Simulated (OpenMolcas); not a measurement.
**C7H9N (m-toluidine), step by step**

Wanted: a single-point energy (HF/ANO-XS-MB), then a single-point energy (CASSCF(6,6)/ANO-XS-VDZ), then a single-point energy (CASPT2(6,6)/ANO-XS-VDZ) of C7H9N (m-toluidine). 

The results are computed with OpenMolcas 26.06.

## 1. The structure to begin with

The species is C7H9N (17 atoms), meant as a singlet with charge 0. As SMILES, `Cc1cccc(N)c1`. Geometry: relaxed at GFN2-xTB. This is one conformer, not always the lowest.

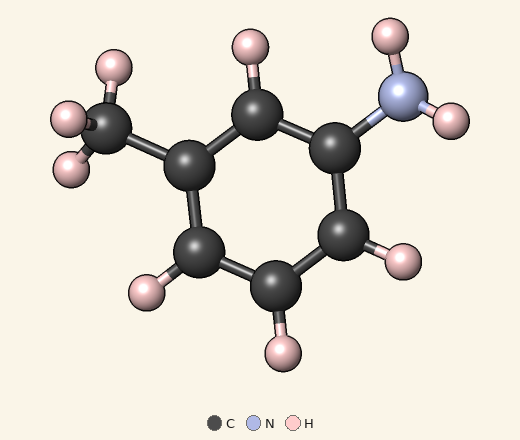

The structure, seen from a chosen angle (carbon dark grey, nitrogen light blue, hydrogen pink).

## 2. The energy at HF/ANO-XS-MB (DKH2) (run 1)

struct.xyz reads:

```xyz
17

C      1.558910    -1.619710     1.128210
C      0.773700    -0.645910     0.300660
C      1.335990    -0.064650    -0.829450
C      0.612650     0.850950    -1.573310
C     -0.671760     1.198740    -1.205090
C     -1.252720     0.624960    -0.074930
N     -2.563180     0.908000     0.263180
C     -0.514350    -0.293670     0.668960
H      2.258940    -2.176150     0.509330
H      0.899560    -2.321340     1.634040
H      2.131960    -1.086570     1.887910
H      2.340160    -0.329810    -1.125880
H      1.055600     1.300250    -2.450530
H     -1.235180     1.912910    -1.788650
H     -2.826430     0.716720     1.216080
H     -2.941300     1.764030    -0.107860
H     -0.962550    -0.738740     1.547320
```

step1.inp reads:

```
&gateway
 coord = struct.xyz
 basis = ANO-XS-MB
 group = NoSym

&seward
 relativistic = R02E00

&scf
 prorbitals = 0
```

The run is started by

```sh
export MOLCAS_MEM=1860
pymolcas step1.inp > step1.log
```

Standard output:

```text
--- Start Module: gateway ---
[...]
--- Stop Module: gateway /rc=_RC_ALL_IS_WELL_ ---
--- Start Module: seward ---
[...]
      Basis functions           49
--- Stop Module: seward /rc=_RC_ALL_IS_WELL_ ---
[...]
--- Start Module: scf ---
[...]
       Convergence after  12 Iterations
[...]
::    Total SCF energy                               -324.1011248895
[...]
      Total spin, S                                     0.0000000000
[...]
      Total electronic charge=   58.000000
      Total            charge=   -0.000000
[...]
      Dipole Moment (debye):
      Origin of the operator (angstrom)=   -0.1219    0.1154   -0.1308
                   X= -1.3573E+00               Y=  1.0556E+00               Z=  1.3544E+00           Total=  2.1888E+00
      Quadrupole Moment (debye*angstrom):
[...]
--- Stop Module: scf /rc=_RC_ALL_IS_WELL_ ---
[...]
```

Wall time 2.8 s (1 thread of Arm Neoverse V1, shared host); peak memory 0.38 GiB.

## 3. The energy at CASSCF(6,6)/ANO-XS-VDZ (DKH2, RICD fitting) (run 2)

struct.xyz is that of step 2.

step2.inp reads:

```
* C7H9N CASSCF

&GATEWAY
  Coord=struct.xyz
  Basis=ANO-XS-MB
  Group=NoSym

&SEWARD
  Relativistic=R02E00

&RASSCF
  FileOrb=$CurrDir/step1.ScfOrb
  Spin=1
  Nactel=6 0 0
  Inactive=26
  Ras2=6
  OrbListing=Nothing
>>> COPY $Project.RunFile RUNFIL1
>>> COPY $Project.RasOrb INPORB

&GATEWAY
  Coord=struct.xyz
  Basis=ANO-XS-VDZ
  Group=NoSym
  RICD

&SEWARD
  Relativistic=R02E00
>>> COPY $Project.RunFile RUNFIL2

&EXPBAS

&RASSCF
  FileOrb=$Project.ExpOrb
  Spin=1
  Nactel=6 0 0
  Inactive=26
  Ras2=6
  OrbListing=Nothing
  OrbAppear=Compact
```

The run is started by

```sh
export MOLCAS_MEM=1860
pymolcas step2.inp > step2.log
```

Standard output:

```text
--- Start Module: gateway ---
[...]
--- Stop Module: gateway /rc=_RC_ALL_IS_WELL_ ---
[...]
      Basis functions           49
[...]
      Number of active orbitals                  6
[...]
      Spin quantum number                      0.0
[...]
      Active orbitals                            6
[...]
      Number of CSFs                           175
[...]
      Number of root(s) required                 1
[...]
      Convergence after 11 iterations
[...]
      printout of CI-coefficients larger than  0.05 for root  1
      energy=    -324.171773
      conf/sym  111111     Coeff  Weight
             1  222000  -0.93931 0.88230
            11  220200   0.07433 0.00552
            12  220ud0  -0.07475 0.00559
            13  220020   0.11246 0.01265
            17  2ud200   0.07256 0.00527
            19  2ud020  -0.08258 0.00682
[...]
      Natural orbitals and occupation numbers for root  1
      sym 1:   1.961522   1.897765   1.897042   0.106281   0.100196   0.037193
      ************************************************************************************************************************
      *                                                    Final results                                                     *
[...]
::    RASSCF root number  1 Total energy:   -324.17177267
[...]
      Basis functions           90
[...]
--- Start Module: expbas ---
[...]
--- Stop Module: expbas /rc=_RC_ALL_IS_WELL_ ---
--- Start Module: rasscf ---
[...]
      Convergence after 12 iterations
[...]
      Natural orbitals and occupation numbers for root  1
      sym 1:   1.961391   1.904858   1.903989   0.098790   0.094300   0.036673
      ************************************************************************************************************************
      *                                                    Final results                                                     *
[...]
::    RASSCF root number  1 Total energy:   -324.85085540
[...]
      Total electronic charge=   58.000000
      Total            charge=   -0.000000
[...]
      Dipole Moment (debye):
      Origin of the operator (angstrom)=   -0.1219    0.1154   -0.1308
                   X= -2.7976E-01               Y=  1.0212E+00               Z=  1.0690E+00           Total=  1.5046E+00
      Quadrupole Moment (debye*angstrom):
[...]
--- Stop Module: rasscf /rc=_RC_ALL_IS_WELL_ ---
[...]
```

It took 8.1 s on 1 thread of Arm Neoverse V1, shared host; peak memory 0.38 GiB.

## 4. The energy at CASPT2(6,6)/ANO-XS-VDZ (DKH2, RICD fitting, ipea shift 0.25 Eh, pt2 variant SS) (run 3)

struct.xyz is that of step 3.

step3.input reads:

```
>>> EXPORT MOLCAS_PRINT=2

&GATEWAY
 COORD=struct.xyz
 BASIS=ANO-XS-VDZ
 GROUP=NoSym
 RICD

&SEWARD
 RELATIVISTIC=R02E00

&RASSCF
 FILEORB=$CurrDir/step2.RasOrb
 SPIN=1
 NACTEL=6 0 0
 INACTIVE=26
 RAS2=6
 ORBLISTING=Nothing
 ORBAPPEAR=Compact

&CASPT2
 IMAGINARY=0.2
```

The run is started by

```sh
export MOLCAS_MEM=1860
pymolcas step3.input > step3.log
```

Standard output:

```text
--- Start Module: gateway ---
[...]
--- Stop Module: gateway /rc=_RC_ALL_IS_WELL_ ---
[...]
      Basis functions           90
[...]
--- Start Module: rasscf ---
[...]
      Number of active orbitals                  6
[...]
      Spin quantum number                      0.0
[...]
      Active orbitals                            6
[...]
      Number of CSFs                           175
[...]
      Number of root(s) required                 1
[...]
      Convergence after  4 iterations
[...]
      printout of CI-coefficients larger than  0.05 for root  1
      energy=    -324.850855
      conf/sym  111111     Coeff  Weight
             1  222000  -0.94279 0.88886
            11  220200   0.12494 0.01561
            12  220ud0  -0.06351 0.00403
            17  2ud200   0.06057 0.00367
            18  2udud0   0.06852 0.00469
            19  2ud020  -0.06678 0.00446
[...]
      Natural orbitals and occupation numbers for root  1
      sym 1:   1.961391   1.904858   1.903989   0.098790   0.094300   0.036673
      ************************************************************************************************************************
      *                                                    Final results                                                     *
[...]
::    RASSCF root number  1 Total energy:   -324.85085540
[...]
      Total electronic charge=   58.000000
      Total            charge=   -0.000000
[...]
      Dipole Moment (debye):
      Origin of the operator (angstrom)=   -0.1219    0.1154   -0.1308
                   X= -2.7978E-01               Y=  1.0212E+00               Z=  1.0690E+00           Total=  1.5046E+00
      Quadrupole Moment (debye*angstrom):
[...]
--- Stop Module: rasscf /rc=_RC_ALL_IS_WELL_ ---
[...]
--- Start Module: caspt2 ---
[...]
      E2 (Variational):          -0.6291964823
      Total energy:            -325.4800518856
[...]
      Reference weight:           0.80966
[...]
::    CASPT2 Root  1     Total energy:   -325.48005189
[...]
--- Stop Module: caspt2 /rc=_RC_ALL_IS_WELL_ ---
[...]
```

Wall time 5.4 s (1 thread of Arm Neoverse V1, shared host); peak memory 0.084 GiB.

## 5. Outcome

| quantity | value |
| --- | --- |
| run 1, HF/ANO-XS-MB: total energy | -324.10112 Eh |
| run 1, HF/ANO-XS-MB: dipole moment | 2.19 D |
| run 1, HF/ANO-XS-MB: HOMO energy | -10.11 eV |
| run 1, HF/ANO-XS-MB: LUMO energy | 1.95 eV |
| run 1, HF/ANO-XS-MB: HOMO–LUMO gap | 12.06 eV |
| run 2, CASSCF(6,6)/ANO-XS-VDZ: total energy | -324.85086 Eh |
| run 2, CASSCF(6,6)/ANO-XS-VDZ: dipole moment (CASSCF density) | 1.50 D |
| run 3, CASPT2(6,6)/ANO-XS-VDZ: total energy | -325.48005 Eh |
| run 3, CASPT2(6,6)/ANO-XS-VDZ: dipole moment (CASSCF density) | 1.50 D |

**Reading.** Mulliken charges (run 1, HF/ANO-XS-MB) run from -0.73 on C1 to +0.27 on H13; they depend strongly on the basis.
